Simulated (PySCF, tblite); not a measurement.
# C₄H₇GePS: a rotation path, then NMR shifts on frames, part 2 of 2

tblite 0.8.0 and PySCF 2.14.0. Atoms count from 0.

### 5 NMR shieldings: image 4, PBE0/pcSseg-1

Job settings and geometry (Å):

```
{"job": {"kind": "nmr", "xc": "PBE0", "basis": "pcSseg-1", "pop": false}, "charge": 0, "multiplicity": 1}
P     -3.282900     0.774800     0.067700
Ge    -1.707300    -0.803000    -0.466500
C      0.124200    -0.230300    -0.101000
C      1.293600    -0.913900    -0.245200
C      2.431300    -0.170200     0.137700
C      2.114700     1.074800     0.575200
S      0.425700     1.356000     0.529600
H     -2.676100     1.039500     1.290300
H     -2.559400     1.777800    -0.567300
H     -1.919900    -2.090000     0.292300
H     -1.790800    -1.204400    -1.920400
H      1.333400    -1.922100    -0.620900
H      3.440500    -0.538600     0.090000
H      2.772400     1.849100     0.916500
```

Level: GIAO PBE0/pcSseg-1 NMR shielding, non-relativistic, gas phase.

Output:

```text
coarse grid: 58168 points
cycle   1  E = -2972.1156192189  dE =  3.935e-01  |g| = 8.966e-01  |ddm| = 3.857e+00
cycle   2  E = -2972.0672876780  dE =  4.833e-02  |g| = 9.595e-01  |ddm| = 1.112e+00
cycle   3  E = -2972.1755017170  dE = -1.082e-01  |g| = 1.613e-01  |ddm| = 8.362e-01
cycle   4  E = -2972.1814316766  dE = -5.930e-03  |g| = 7.656e-02  |ddm| = 2.736e-01
cycle   5  E = -2972.1828534536  dE = -1.422e-03  |g| = 9.758e-03  |ddm| = 8.323e-02
cycle   6  E = -2972.1828751198  dE = -2.167e-05  |g| = 3.969e-03  |ddm| = 1.333e-02
cycle   7  E = -2972.1828784858  dE = -3.366e-06  |g| = 1.185e-03  |ddm| = 4.414e-03
final grid: 119152 points
cycle   8  E = -2972.1828993251  dE =  8.482e-07  |g| = 2.162e-03  |ddm| = 4.453e-03
cycle   9  E = -2972.1828955700  dE =  3.755e-06  |g| = 4.307e-03  |ddm| = 6.995e-03
cycle  10  E = -2972.1829006080  dE = -5.038e-06  |g| = 3.035e-04  |ddm| = 4.465e-03
cycle  11  E = -2972.1829006317  dE = -2.371e-08  |g| = 4.254e-05  |ddm| = 3.362e-04
cycle  12  E = -2972.1829006321  dE = -3.929e-10  |g| = 6.858e-06  |ddm| = 5.757e-05
converged SCF energy = -2972.1829006321

GIAO shielding tensors (ppm)
atom      isotropic    diamagn.    paramagn.     s11        s22        s33       span
  0 P      627.964     966.060    -338.097    581.025    616.948    685.918    104.893
  1 Ge    1509.493    2755.020   -1245.528   1379.746   1526.868   1621.864    242.118
  2 C       41.844     266.875    -225.031    -34.415     23.639    136.309    170.724
  3 C       48.953     251.506    -202.553    -39.937     40.427    146.369    186.305
  4 C       53.894     254.069    -200.175    -29.681     43.460    147.902    177.583
  5 C       48.057     262.721    -214.664    -41.352     38.852    146.672    188.024
  6 S      248.078    1058.812    -810.734     85.715    270.778    387.739    302.024
  7 H       30.072      29.932       0.140     24.355     28.233     37.627     13.273
  8 H       30.051      29.923       0.127     24.361     28.199     37.592     13.231
  9 H       26.884      28.914      -2.030     19.372     22.454     38.827     19.456
 10 H       26.864      28.835      -1.971     19.469     22.320     38.802     19.333
 11 H       24.331      32.407      -8.075     20.176     23.585     29.233      9.057
 12 H       24.324      30.453      -6.129     20.969     24.661     27.343      6.374
 13 H       24.282      31.311      -7.029     21.277     23.530     28.039      6.761
```

Run time: 66 s. Hardware: 1 thread of Intel Xeon at 2.50GHz, shared host; peak memory 0.93 GiB.

This run: δ C2 145.1, C5 138.9, C3 138.0, C4 133.0, H13 7.43, H12 7.39 ppm.

### 6 Shielding tensors: image 6, PBE0/pcSseg-1

Job settings and geometry (Å):

```
{"job": {"kind": "nmr", "xc": "PBE0", "basis": "pcSseg-1", "pop": false}, "charge": 0, "multiplicity": 1}
P     -3.261000     0.826000    -0.185900
Ge    -1.718000    -0.868700    -0.258600
C      0.117600    -0.277500     0.032100
C      1.279000    -0.749700    -0.499200
C      2.426900    -0.070100    -0.035600
C      2.125400     0.915900     0.846200
S      0.438200     1.024900     1.129400
H     -2.686400     1.351800     0.965200
H     -2.484200     1.631900    -1.010700
H     -2.014800    -1.920400     0.781200
H     -1.752000    -1.596100    -1.579900
H      1.304400    -1.562900    -1.204500
H      3.431500    -0.297900    -0.344500
H      2.792700     1.592100     1.342500
```

Method: GIAO PBE0/pcSseg-1 NMR shielding, non-relativistic, gas phase.

Output:

```text
coarse grid: 58168 points
cycle   1  E = -2972.1163452069  dE =  3.938e-01  |g| = 8.960e-01  |ddm| = 3.853e+00
cycle   2  E = -2972.0685906467  dE =  4.775e-02  |g| = 9.579e-01  |ddm| = 1.112e+00
cycle   3  E = -2972.1759959034  dE = -1.074e-01  |g| = 1.613e-01  |ddm| = 8.328e-01
cycle   4  E = -2972.1819245551  dE = -5.929e-03  |g| = 7.653e-02  |ddm| = 2.744e-01
cycle   5  E = -2972.1833505888  dE = -1.426e-03  |g| = 9.708e-03  |ddm| = 8.360e-02
cycle   6  E = -2972.1833723200  dE = -2.173e-05  |g| = 3.871e-03  |ddm| = 1.359e-02
cycle   7  E = -2972.1833755894  dE = -3.269e-06  |g| = 1.069e-03  |ddm| = 4.230e-03
final grid: 119152 points
cycle   8  E = -2972.1833881143  dE =  5.222e-07  |g| = 1.809e-03  |ddm| = 3.853e-03
cycle   9  E = -2972.1833858114  dE =  2.303e-06  |g| = 3.456e-03  |ddm| = 5.728e-03
cycle  10  E = -2972.1833889866  dE = -3.175e-06  |g| = 3.144e-04  |ddm| = 3.628e-03
cycle  11  E = -2972.1833890119  dE = -2.536e-08  |g| = 4.082e-05  |ddm| = 3.201e-04
cycle  12  E = -2972.1833890123  dE = -4.184e-10  |g| = 7.870e-06  |ddm| = 5.938e-05
converged SCF energy = -2972.1833890123

GIAO shielding tensors (ppm)
atom      isotropic    diamagn.    paramagn.     s11        s22        s33       span
  0 P      614.662     966.026    -351.363    580.047    605.279    658.661     78.614
  1 Ge    1502.418    2755.090   -1252.672   1373.342   1525.015   1608.897    235.555
  2 C       40.994     266.836    -225.841    -33.729     17.189    139.523    173.252
  3 C       49.079     251.214    -202.135    -37.657     41.385    143.510    181.166
  4 C       55.111     254.088    -198.976    -27.445     43.413    149.367    176.812
  5 C       46.898     262.724    -215.826    -44.854     40.048    145.501    190.355
  6 S      250.180    1058.710    -808.530     84.785    272.328    393.427    308.643
  7 H       30.031      30.041      -0.009     23.647     28.759     37.688     14.041
  8 H       30.317      29.865       0.452     25.171     28.091     37.690     12.519
  9 H       26.890      28.702      -1.812     20.105     21.956     38.608     18.504
 10 H       26.977      29.156      -2.179     19.347     22.701     38.882     19.535
 11 H       24.351      32.450      -8.099     20.225     23.700     29.127      8.903
 12 H       24.426      30.478      -6.051     21.092     24.739     27.448      6.356
 13 H       24.207      31.256      -7.049     21.250     23.628     27.743      6.493
```

Run time: 65 s. Hardware: 1 thread of Intel Xeon at 2.50GHz, shared host; peak memory 0.95 GiB.

Key values: δ C2 145.9, C5 140.0, C3 137.8, C4 131.8, H13 7.51, H11 7.37 ppm.

### 7 Nuclear shieldings: image 8, PBE0/pcSseg-1

Job settings and geometry (Å):

```
{"job": {"kind": "nmr", "xc": "PBE0", "basis": "pcSseg-1", "pop": false}, "charge": 0, "multiplicity": 1}
P     -3.216500     0.781400    -0.504600
Ge    -1.716200    -0.903000    -0.053400
C      0.127200    -0.329700     0.182300
C      1.187400    -0.484000    -0.659100
C      2.381000     0.087400    -0.168200
C      2.211700     0.681300     1.040000
S      0.593600     0.547700     1.597600
H     -2.765200     1.547200     0.563500
H     -2.346900     1.404000    -1.392500
H     -2.130400    -1.653200     1.186400
H     -1.694000    -1.920900    -1.166000
H      1.111200    -1.001800    -1.600500
H      3.319800     0.054200    -0.692600
H      2.936700     1.188900     1.645000
```

Level: GIAO PBE0/pcSseg-1 NMR shielding, non-relativistic, gas phase.

Output:

```text
coarse grid: 58168 points
cycle   1  E = -2972.1176839602  dE =  3.887e-01  |g| = 8.951e-01  |ddm| = 3.856e+00
cycle   2  E = -2972.0708815698  dE =  4.680e-02  |g| = 9.554e-01  |ddm| = 1.107e+00
cycle   3  E = -2972.1771183218  dE = -1.062e-01  |g| = 1.605e-01  |ddm| = 8.234e-01
cycle   4  E = -2972.1829891266  dE = -5.871e-03  |g| = 7.645e-02  |ddm| = 2.730e-01
cycle   5  E = -2972.1844213380  dE = -1.432e-03  |g| = 9.620e-03  |ddm| = 8.362e-02
cycle   6  E = -2972.1844428873  dE = -2.155e-05  |g| = 3.803e-03  |ddm| = 1.362e-02
cycle   7  E = -2972.1844461142  dE = -3.227e-06  |g| = 9.816e-04  |ddm| = 4.066e-03
final grid: 119152 points
cycle   8  E = -2972.1844705205  dE =  2.582e-07  |g| = 1.489e-03  |ddm| = 3.677e-03
cycle   9  E = -2972.1844693796  dE =  1.141e-06  |g| = 2.592e-03  |ddm| = 4.466e-03
cycle  10  E = -2972.1844710876  dE = -1.708e-06  |g| = 3.075e-04  |ddm| = 2.747e-03
cycle  11  E = -2972.1844711125  dE = -2.488e-08  |g| = 4.681e-05  |ddm| = 3.085e-04
cycle  12  E = -2972.1844711130  dE = -5.666e-10  |g| = 9.169e-06  |ddm| = 6.624e-05
converged SCF energy = -2972.1844711130

GIAO shielding tensors (ppm)
atom      isotropic    diamagn.    paramagn.     s11        s22        s33       span
  0 P      597.174     965.966    -368.792    565.159    596.454    629.908     64.750
  1 Ge    1500.109    2755.118   -1255.009   1385.134   1516.425   1598.768    213.634
  2 C       40.841     266.288    -225.447    -33.007     10.034    145.497    178.504
  3 C       48.248     251.245    -202.997    -37.928     41.538    141.134    179.061
  4 C       55.758     253.947    -198.189    -25.931     41.824    151.382    177.313
  5 C       45.729     262.720    -216.991    -45.372     39.588    142.970    188.342
  6 S      250.723    1058.379    -807.656     86.260    274.810    391.099    304.839
  7 H       30.218      29.954       0.264     24.180     28.789     37.684     13.505
  8 H       30.373      30.014       0.359     24.922     28.608     37.591     12.669
  9 H       26.920      28.649      -1.729     19.783     22.552     38.425     18.642
 10 H       27.014      29.153      -2.139     19.518     22.770     38.753     19.235
 11 H       24.312      32.674      -8.362     20.273     23.585     29.079      8.806
 12 H       24.455      30.540      -6.084     21.168     24.867     27.331      6.163
 13 H       24.174      31.111      -6.937     21.273     23.631     27.618      6.345
```

Run time: 72 s. Hardware: 1 thread of Intel Xeon at 2.50GHz, shared host; peak memory 0.95 GiB.

In short: δ C2 146.1, C5 141.2, C3 138.7, C4 131.2, H13 7.54, H11 7.40 ppm.

### 8 Side by side: NMR shifts

Shifts (ppm) of some atoms, chosen among heavy atoms and hydrogens apart, with basis size and wall time:

```csv
frame,C5,C4,H8,H7,P0,Ge1,S6,functions,time
image 0,141.1,131.2,1.47,1.34,-275.9,-169,253,192,74 s
image 2,140.4,131.6,1.71,1.42,-289.4,-171,254,192,71 s
image 4,138.9,133.0,1.67,1.65,-309.6,-179,256,192,66 s
image 6,140.0,131.8,1.40,1.69,-296.3,-171,254,192,65 s
image 8,141.2,131.2,1.34,1.50,-278.8,-169,253,192,72 s
```

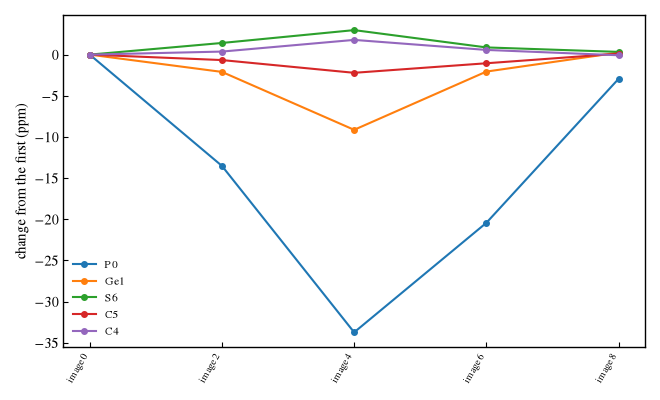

How five of the tabulated atoms move from run to run.

### 9 Outcome

This closing draws on all 2 parts.

```
                                          quantity                                         value
                                           barrier            0.038 eV (0.9 kcal/mol) at image 4
                             end to end (GFN2-xTB)                                      0.000 eV
   ¹³C shifts against TMS (PBE0/pcSseg-1, image 0)                146.4, 141.1, 138.6, 131.2 ppm
    ¹H shifts against TMS (PBE0/pcSseg-1, image 0)  7.53, 7.41, 7.26, 4.79, 4.72, 1.47, 1.34 ppm
 ³¹P shifts against H3PO4 (PBE0/pcSseg-1, image 0)                                    -275.9 ppm
⁷³Ge shifts against GeMe4 (PBE0/pcSseg-1, image 0)                                      -169 ppm
   ³³S shifts against CS2 (PBE0/pcSseg-1, image 0)                                       253 ppm
                          range of the shift of P0                          -309.6 to -275.9 ppm
```

**Reading.** Along the band the dihedral turns by 145°, and the top (dihedral -1°) lies 0.9 kcal/mol above the start (GFN2-xTB, rough), so at room temperature this motion is fast. The top was not checked by a frequency run. Shifts at one fixed geometry are not the observed spectrum, which averages over the motion. In the first frame run (image 0): The widest tensor belongs to S6: span 303 ppm, with a paramagnetic part of -807 ppm. NICS(1)zz of -28 ppm above the planar ring from C2 marks a diatropic (aromatic) ring current. In ppm, P0 moves most: its shift spreads over 33.7 ppm, from -309.6 (image 4) to -275.9 (image 0). Spin-orbit coupling is left out, which matters for shieldings and couplings at and beside the heavy atoms.
